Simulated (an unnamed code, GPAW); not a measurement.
## Work function of a 5-layer slab of Cr(110) at several levels

Wanted: work functions and dipole of a 5-layer slab of Cr(110), with the cost of each level.

Calculated with GPAW 26.7.0 and the unnamed code; GPAW, PAW setups; slab in vacuum, in the first sound run; inputs show where later runs differ.

## (1) Starting point

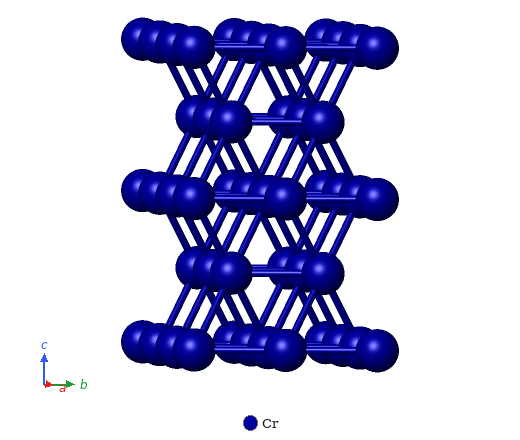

The starting structure, seen from the side, with the c axis up (chromium blue). 3×2×1 cells are drawn. Some periodic images of atoms are drawn too.

The cell holds 5 atoms: 5 Cr. Cell: a = 2.494 Å, b = 2.494 Å, c = 22.146 Å, α = 90.0°, β = 90.0°, γ = 70.5°. Vacuum lies along c.

Structure file:

```
Cr
1.0
     2.03647   -1.44000    0.00000
     2.03647    1.44000    0.00000
     0.00000    0.00000   22.14587
Cr
5
Cartesian
  0.0000 0.0000 7.0000
  2.0365 0.0000 9.0365
  0.0000 0.0000 11.0729
  2.0365 0.0000 13.1094
  0.0000 0.0000 15.1459
```

## (2) Relaxing the atoms

The atoms are relaxed first, since the surface dipole, and with it the work function, follows the positions of the outer layers. The lowest 2 atoms are held at bulk positions and keep their forces.

File run.py:

```python
import json
import numpy as np
from ase import Atoms
from ase.constraints import FixAtoms
from ase.optimize import BFGS
from gpaw import GPAW, PW

slab = Atoms(
    ['Cr', 'Cr', 'Cr', 'Cr', 'Cr'],
    positions=[
        [0.00000, 0.00000, 7.00000],
        [2.03647, 0.00000, 9.03647],
        [0.00000, 0.00000, 11.07294],
        [2.03647, 0.00000, 13.10940],
        [0.00000, 0.00000, 15.14587]],
    cell=[[2.03647, -1.44, 0.0], [2.03647, 1.44, 0.0], [0.0, 0.0, 22.14587]],
    pbc=[True, True, False])

slab.calc = GPAW(mode=PW(400), xc='PBE', kpts={'size': (13, 13, 1), 'gamma': True},
                 occupations={'name': 'fermi-dirac', 'width': 0.1}, nbands='160%',
                 convergence={'density': 0.0001}, maxiter=200,
                 poissonsolver={'dipolelayer': 'xy'},
                 symmetry={'tolerance': 1e-3, 'extra_ids': [1, 1, 0, 0, 0]}, txt='slab.txt')
result = {}
slab.set_constraint(FixAtoms([0, 1]))
path = []
opt = BFGS(slab, maxstep=0.2)
opt.attach(lambda: path.append((slab.get_potential_energy(), slab.positions.tolist(), slab.get_forces().tolist())))
result['relaxed'] = bool(opt.run(fmax=0.05, steps=30))
result['path'] = path
energy = slab.get_potential_energy()
fermi = slab.calc.get_fermi_level()
v = slab.calc.get_electrostatic_potential().mean((0, 1)) - fermi
n = slab.calc.get_pseudo_density().mean((0, 1))
L = slab.cell[2, 2]
z = np.arange(len(v)) * L / len(v)
low, high = slab.positions[:, 2].min(), slab.positions[:, 2].max()
below, above = np.interp([low - 4.8, high + 4.8], z, v)
slopes = [np.interp(x, z, np.gradient(v, z)) for x in (low - 4.8, high + 4.8)]
eps = np.array([[slab.calc.get_eigenvalues(k, s) for k in range(len(slab.calc.get_ibz_k_points()))]
                for s in range(slab.calc.get_number_of_spins())]) - fermi
top, bottom = eps[eps < 0].max(), eps[eps > 0].min()
dipole = slab.get_dipole_moment()[2]
print(f'energy {energy:.4f} eV, Fermi level {fermi:.4f} eV, dipole {dipole:.5f} e A')
print(f'potential 4.8 A off the faces, from the Fermi level: lower {below:.4f} eV, upper {above:.4f} eV')
print(f'slope of the potential there: lower {slopes[0]:.5f}, upper {slopes[1]:.5f} eV/A')
print(f'nearest levels on the mesh: {top:.4f} and {bottom:.4f} eV')
print('magnetic moment', round(slab.get_magnetic_moment(), 3))
result.update(energy=energy, fermi=fermi, dipole=dipole, below=below, above=above, slopes=slopes, edges=[top, bottom],
              z=z.tolist(), v=v.tolist(), n=n.tolist(), positions=slab.positions.tolist(),
              forces=slab.get_forces(apply_constraint=False).tolist(), moments=slab.get_magnetic_moments().tolist())
json.dump(result, open('result.json', 'w'))
```

The run is started by

```bash
$ OMP_NUM_THREADS=1 OPENBLAS_NUM_THREADS=1 python run.py
```

The program printed:

```text
Step          Energy          fmax
BFGS:    0      -44.393776        0.744000
BFGS:    1      -44.403964        0.681029
BFGS:    2      -44.438879        0.372477
BFGS:    3      -44.440974        0.258098
BFGS:    4      -44.443955        0.189627
BFGS:    5      -44.449087        0.183874
BFGS:    6      -44.451935        0.273274
BFGS:    7      -44.454503        0.308089
BFGS:    8      -44.457089        0.281606
BFGS:    9      -44.461220        0.178115
BFGS:   10      -44.464154        0.097181
BFGS:   11      -44.464899        0.032517
energy -44.3754 eV, Fermi level 2.5093 eV, dipole 0.00576 e A
potential 4.8 A off the faces, from the Fermi level: lower 4.8442 eV, upper 4.6897 eV
slope of the potential there: lower -0.00152, upper 0.00155 eV/A
nearest levels on the mesh: -0.0092 and 0.0026 eV
magnetic moment 0.0
```

It took 16 min on 1 thread of Intel Xeon Platinum 8488C (Sapphire Rapids), shared host; peak memory 0.22 GiB.

This run has no spin polarisation, although Cr can carry a moment.

The steps of the relaxation:

```
step  energy less that of the first step (eV)  largest force (eV/Å)
   1                                   0.0000                0.7440
   2                                  -0.0107                0.6810
   3                                  -0.0505                0.3725
   4                                  -0.0520                0.2581
   5                                  -0.0546                0.1896
   6                                  -0.0597                0.1839
   7                                  -0.0630                0.2733
   8                                  -0.0663                0.3081
   9                                  -0.0695                0.2816
  10                                  -0.0742                0.1781
  11                                  -0.0771                0.0972
  12                                  -0.0775                0.0325
```

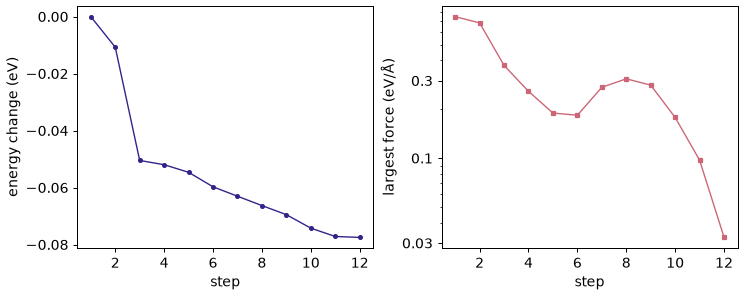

Energy and largest force along the relaxation.

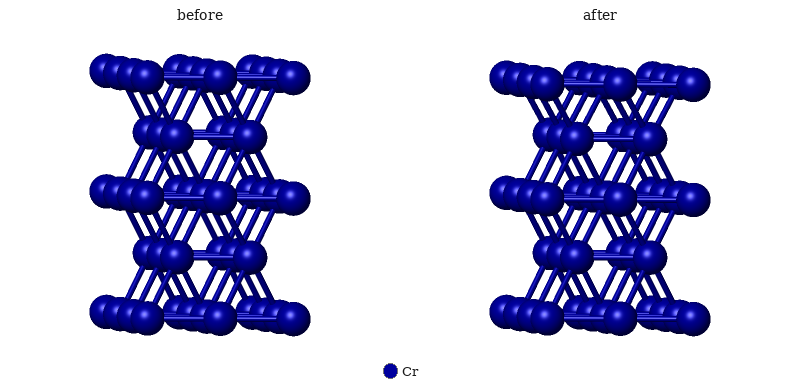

Before and after, at one scale.

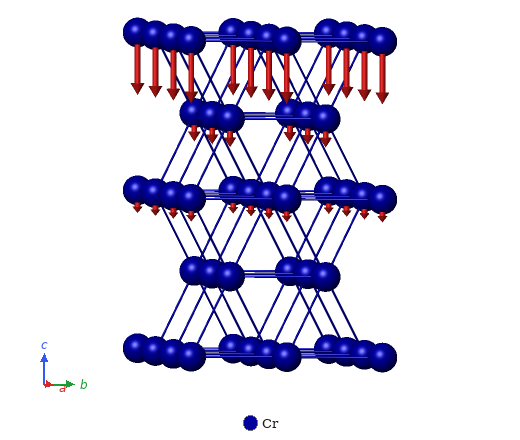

Displacements in the relaxation, exaggerated; the longest in the cell stands for 0.23 Å. 3×2×1 cells are drawn. Some periodic images of atoms are drawn too.

The atoms that moved most (Å):

```
atom     dx     dy      dz  length
 Cr5  0.000  0.000  -0.231   0.231
 Cr4  0.000  0.000  -0.075   0.075
 Cr3  0.000  0.000  -0.048   0.048
```

Final coordinates:

```xyz
5
Lattice="2.0365 -1.4400 0.0000 2.0365 1.4400 0.0000 0.0000 0.0000 22.1459" Properties=species:S:1:pos:R:3
Cr    0.0000    0.0000    7.0000
Cr    2.0365    0.0000    9.0365
Cr    0.0000    0.0000   11.0246
Cr    2.0365    0.0000   13.0348
Cr    0.0000    0.0000   14.9148
```

This step gave:

```yaml
dipole_along_the_normal: 0.005756 e·Å
levels_nearest_the_fermi_level_on_the_mesh: -0.009240, 0.002593 eV from the Fermi level
upper_work_function: 4.690 eV
lower_work_function: 4.844 eV
```

The electrostatic potential energy of an electron (without an applied field's), less the Fermi level, planar mean oscillates, so the rows of the table below give means over windows of 2 Å about each position, cut where the curve ends. Its maxima inside the range that stand out by 2 % of the span (Å: eV): 8.0: -1.83, 10.0: -2.36, 12.0: -2.20, 14.0: -3.53. Its minima: 7.0: -21.9, 9.1: -22.3, 11.1: -22.1, 13.1: -22.3, 14.9: -21.9.

Table of electrostatic potential energy of an electron (without an applied field's), less the Fermi level, planar mean by z; means over each step:

```
z (Å)  electrostatic potential energy of an electron (without an applied field's), less the Fermi level, planar mean (eV)
 1.00                                                                                                                4.84
 3.00                                                                                                                4.84
 5.00                                                                                                                3.82
 7.00                                                                                                               -10.7
 9.00                                                                                                               -11.1
11.00                                                                                                               -11.1
13.00                                                                                                               -11.3
15.00                                                                                                               -10.8
17.00                                                                                                                3.87
19.00                                                                                                                4.68
21.00                                                                                                                4.69
```

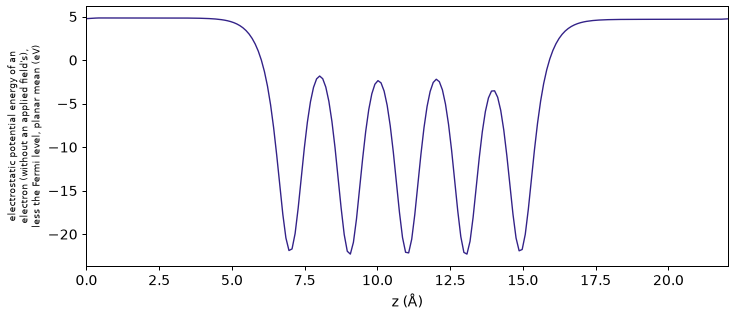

Electrostatic potential energy of an electron (without an applied field's), less the Fermi level, planar mean against z.

The pseudo valence density, planar mean oscillates, so the rows of the table below give means over windows of 2 Å about each position, cut where the curve ends. Its maxima inside the range that stand out by 2 % of the span (Å: e/Å³): 7.0: 0.795, 9.1: 0.777, 11.0: 0.773, 13.1: 0.777, 15.0: 0.792. Its minima: 8.0: 0.316, 10.1: 0.340, 12.0: 0.323, 13.9: 0.382.

The pseudo valence density, planar mean by z; means over each step:

```
z (Å)  pseudo valence density, planar mean (e/Å³)
 1.00                                      2.4e-6
 3.00                                      2.8e-4
 5.00                                      0.0310
 7.00                                       0.478
 9.00                                       0.509
11.00                                       0.512
13.00                                       0.521
15.00                                       0.482
17.00                                      0.0248
19.00                                      2.3e-4
21.00                                      2.0e-6
```

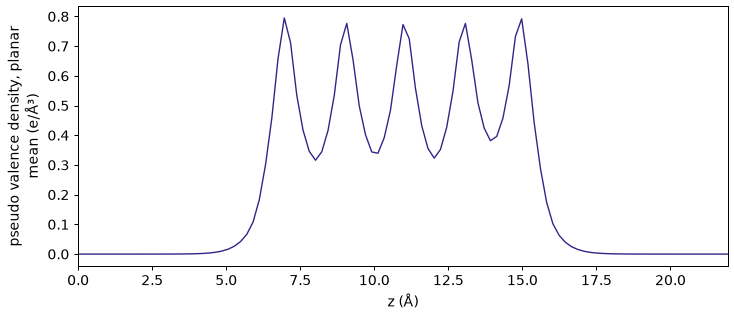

Pseudo valence density, planar mean, plotted against z.

The relaxation lowered the energy of the cell by 0.0775 eV (energies extrapolated to zero smearing; the optimiser's log prints free energies). The largest force left on a free atom is 0.033 eV/Å.

## (3) The slab's potential

The work function is the vacuum plateau of the electrostatic potential less the Fermi level; a dipole layer lets the two faces have plateaus of their own.

run.py, as its differences from that of step 2:

```diff
@@ -3,4 +3,2 @@
 from ase import Atoms
-from ase.constraints import FixAtoms
-from ase.optimize import BFGS
 from gpaw import GPAW, PW
@@ -11,6 +9,6 @@
         [0.00000, 0.00000, 7.00000],
-        [2.03647, 0.00000, 9.03647],
-        [0.00000, 0.00000, 11.07294],
-        [2.03647, 0.00000, 13.10940],
-        [0.00000, 0.00000, 15.14587]],
+        [2.03647, -0.00000, 9.03647],
+        [0.00000, -0.00000, 11.02460],
+        [2.03647, -0.00000, 13.03480],
+        [-0.00000, -0.00000, 14.91482]],
     cell=[[2.03647, -1.44, 0.0], [2.03647, 1.44, 0.0], [0.0, 0.0, 22.14587]],
@@ -20,12 +18,6 @@
                  occupations={'name': 'fermi-dirac', 'width': 0.1}, nbands='160%',
-                 convergence={'density': 0.0001}, maxiter=200,
+                 convergence={'density': 1e-05}, maxiter=200,
                  poissonsolver={'dipolelayer': 'xy'},
-                 symmetry={'tolerance': 1e-3, 'extra_ids': [1, 1, 0, 0, 0]}, txt='slab.txt')
+                 symmetry={'tolerance': 1e-3}, txt='slab.txt')
 result = {}
-slab.set_constraint(FixAtoms([0, 1]))
-path = []
-opt = BFGS(slab, maxstep=0.2)
-opt.attach(lambda: path.append((slab.get_potential_energy(), slab.positions.tolist(), slab.get_forces().tolist())))
-result['relaxed'] = bool(opt.run(fmax=0.05, steps=30))
-result['path'] = path
 energy = slab.get_potential_energy()
```

The program printed:

```text
energy -44.3754 eV, Fermi level 2.5093 eV, dipole 0.00563 e A
potential 4.8 A off the faces, from the Fermi level: lower 4.8445 eV, upper 4.6892 eV
slope of the potential there: lower -0.00147, upper 0.00149 eV/A
nearest levels on the mesh: -0.0092 and 0.0027 eV
magnetic moment 0.0
```

The job ended after 94 s (1 thread; peak memory 0.22 GiB).

This step gave:

* dipole along the normal: 0.005626 e·Å
* levels nearest the Fermi level on the mesh: -0.009222, 0.002653 eV from the Fermi level
* upper work function: 4.689 eV

The electrostatic potential energy of an electron (without an applied field's), less the Fermi level, planar mean oscillates, so the rows of the table below give means over windows of 2 Å about each position, cut where the curve ends. Its maxima inside the range that stand out by 2 % of the span (Å: eV): 8.0: -1.83, 10.0: -2.36, 12.0: -2.20, 14.0: -3.53. Its minima: 7.0: -21.9, 9.1: -22.3, 11.1: -22.1, 13.1: -22.3, 14.9: -21.9.

Table of electrostatic potential energy of an electron (without an applied field's), less the Fermi level, planar mean by z; means over each step:

```
z (Å)  electrostatic potential energy of an electron (without an applied field's), less the Fermi level, planar mean (eV)
 1.00                                                                                                                4.84
 3.00                                                                                                                4.84
 5.00                                                                                                                3.83
 7.00                                                                                                               -10.7
 9.00                                                                                                               -11.1
11.00                                                                                                               -11.1
13.00                                                                                                               -11.3
15.00                                                                                                               -10.8
17.00                                                                                                                3.87
19.00                                                                                                                4.68
21.00                                                                                                                4.69
```

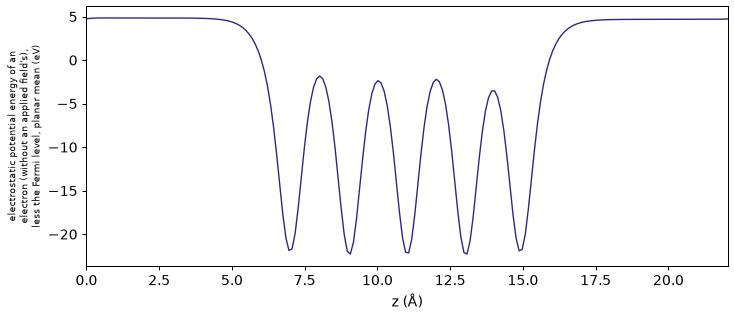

Electrostatic potential energy of an electron (without an applied field's), less the Fermi level, planar mean, plotted against z.

The pseudo valence density, planar mean oscillates, so the rows of the table below give means over windows of 2 Å about each position, cut where the curve ends. Its maxima inside the range that stand out by 2 % of the span (Å: e/Å³): 7.0: 0.795, 9.1: 0.777, 11.0: 0.773, 13.1: 0.777, 15.0: 0.792. Its minima: 8.0: 0.316, 10.1: 0.340, 12.0: 0.323, 13.9: 0.382.

Table of pseudo valence density, planar mean by z; means over each step:

(Unchanged from step 2.)

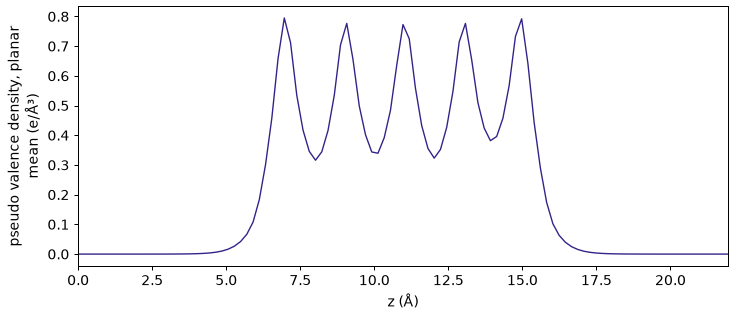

Pseudo valence density, planar mean against z.

Force by atom:

```
atom  x (eV/Å)  y (eV/Å)  z (eV/Å)   size
 Cr1     0.000     0.000     0.734  0.734
 Cr2     0.000     0.000    -0.741  0.741
 Cr3     0.000     0.000     0.003  0.003
 Cr4     0.000     0.000    -0.027  0.027
 Cr5     0.000     0.000     0.031  0.031
```

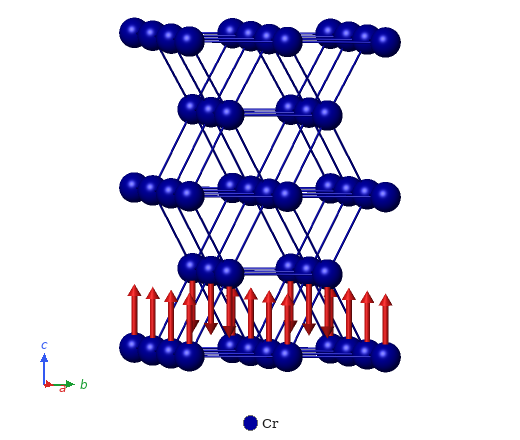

Force as arrows, the longest 0.741 eV/Å. 3×2×1 cells are drawn. Some periodic images of atoms are drawn too.

The potential is flat to 0.001 eV/Å where it is read, so the vacuum is wide enough.

## (4) Self-consistent run: xc = "LDA"

The same geometry under LDA, to see how far the functional moves the levels against the vacuum.

run.py, as its differences from that of step 3:

```diff
@@ -16,3 +16,3 @@
 
-slab.calc = GPAW(mode=PW(400), xc='PBE', kpts={'size': (13, 13, 1), 'gamma': True},
+slab.calc = GPAW(mode=PW(400), xc='LDA', kpts={'size': (13, 13, 1), 'gamma': True},
                  occupations={'name': 'fermi-dirac', 'width': 0.1}, nbands='160%',
```

The program printed:

```text
energy -49.6018 eV, Fermi level 2.1995 eV, dipole 0.00545 e A
potential 4.8 A off the faces, from the Fermi level: lower 5.1264 eV, upper 4.9768 eV
slope of the potential there: lower -0.00124, upper 0.00127 eV/A
nearest levels on the mesh: -0.0032 and 0.0003 eV
magnetic moment 0.0
```

It took 2.7 min on 1 thread; peak memory 0.22 GiB.

Numbers from this step:

```
dipole along the normal                    : 0.005451 e·Å
levels nearest the Fermi level on the mesh : -0.003215, 3.12e-4 eV from the Fermi level
upper work function                        : 4.977 eV
lower work function                        : 5.126 eV
```

The electrostatic potential energy of an electron (without an applied field's), less the Fermi level, planar mean oscillates, so the rows of the table below give means over windows of 2 Å about each position, cut where the curve ends. Its maxima inside the range that stand out by 2 % of the span (Å: eV): 8.0: -1.46, 10.0: -1.99, 12.0: -1.83, 14.0: -3.14. Its minima: 7.0: -21.6, 9.1: -22.0, 11.1: -21.8, 13.1: -22.0, 14.9: -21.6.

Electrostatic potential energy of an electron (without an applied field's), less the Fermi level, planar mean against z; means over each step:

```
z (Å)  electrostatic potential energy of an electron (without an applied field's), less the Fermi level, planar mean (eV)
 1.00                                                                                                                5.12
 3.00                                                                                                                5.12
 5.00                                                                                                                4.12
 7.00                                                                                                               -10.3
 9.00                                                                                                               -10.7
11.00                                                                                                               -10.8
13.00                                                                                                               -10.9
15.00                                                                                                               -10.4
17.00                                                                                                                4.16
19.00                                                                                                                4.97
21.00                                                                                                                4.98
```

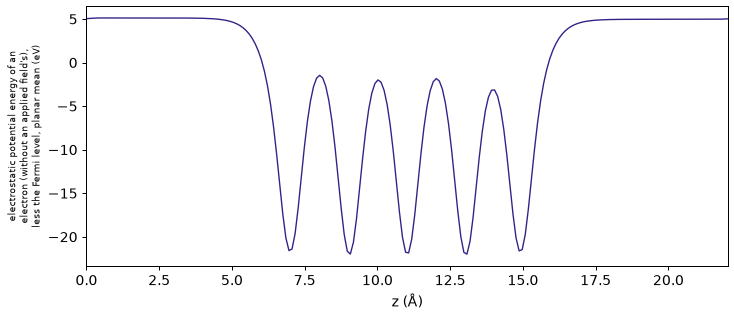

Electrostatic potential energy of an electron (without an applied field's), less the Fermi level, planar mean against z.

The pseudo valence density, planar mean oscillates, so the rows of the table below give means over windows of 2 Å about each position, cut where the curve ends. Its maxima inside the range that stand out by 2 % of the span (Å: e/Å³): 7.0: 0.792, 9.1: 0.774, 11.0: 0.770, 13.1: 0.774, 15.0: 0.789. Its minima: 8.0: 0.317, 10.1: 0.341, 12.0: 0.324, 13.9: 0.384.

The pseudo valence density, planar mean by z; means over each step:

```
z (Å)  pseudo valence density, planar mean (e/Å³)
 1.00                                      1.9e-6
 3.00                                      2.7e-4
 5.00                                      0.0309
 7.00                                       0.478
 9.00                                       0.509
11.00                                       0.512
13.00                                       0.521
15.00                                       0.482
17.00                                      0.0247
19.00                                      2.2e-4
21.00                                      1.6e-6
```

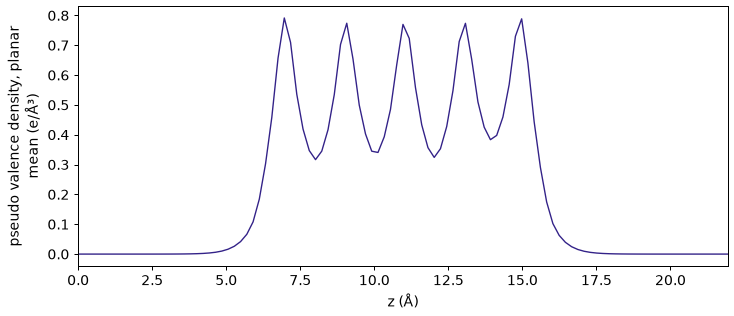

Pseudo valence density, planar mean, plotted against z.

Force by atom:

```
atom  x (eV/Å)  y (eV/Å)  z (eV/Å)  size
 Cr1      0.00      0.00      1.33  1.33
 Cr2      0.00      0.00     -0.70  0.70
 Cr3      0.00      0.00     -0.02  0.02
 Cr4      0.00      0.00      0.09  0.09
 Cr5      0.00      0.00     -0.70  0.70
```

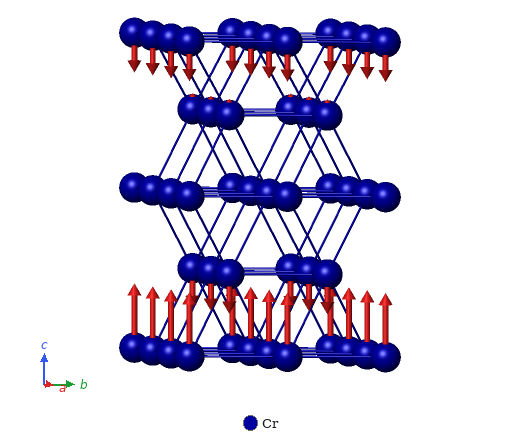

Force as arrows, the longest 1.33 eV/Å. 3×2×1 cells are drawn. Some periodic images of atoms are drawn too.

The upper face's work function is 4.977 eV, against 4.689 eV in the first plane-wave PBE run at this geometry.

(Continued in part 2 of 3.)

[Logs are printed without paths, hosts, clocks, repeated set-up lines and the standing remarks that a program may print on its own settings, such as how far it seeks lower states.]

[Hosts, paths, dates, database ids (printed as entryN), source tags and the programs' standing remarks are cut or masked in the printed files.]
